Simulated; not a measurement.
# Ionisation energy of eight layers of MgSe(001)

A slab of eight layers of MgSe(001) between vacuum on both sides (PBE, 8 × 8 k-points in the plane). The curve is the electrostatic potential energy of an electron, averaged over planes parallel to the surface; zero is the valence edge.

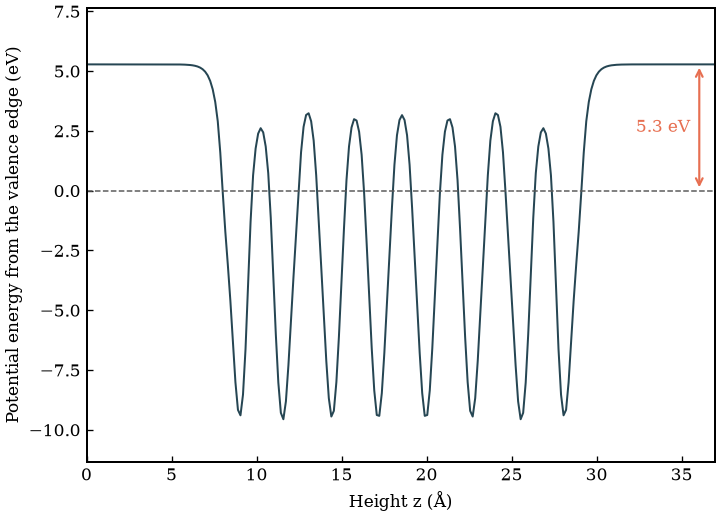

Away from the slab the potential is flat, and its height above the valence edge is the ionisation energy: 5.3 eV on both faces. Near the atoms the curve depends on how their cores are smoothed; only its flat parts count here. PBE puts the valence edge too high as a rule, so measured ionisation energies tend to be larger.

Values given without a source come from calculations.

The run (relaxation of atoms and DOS, PBE, MgSe, 16 atoms, k-mesh 8×8×1, cutoff 420 eV) took 3.9 min on 4 threads of Arm Neoverse V1, shared host.
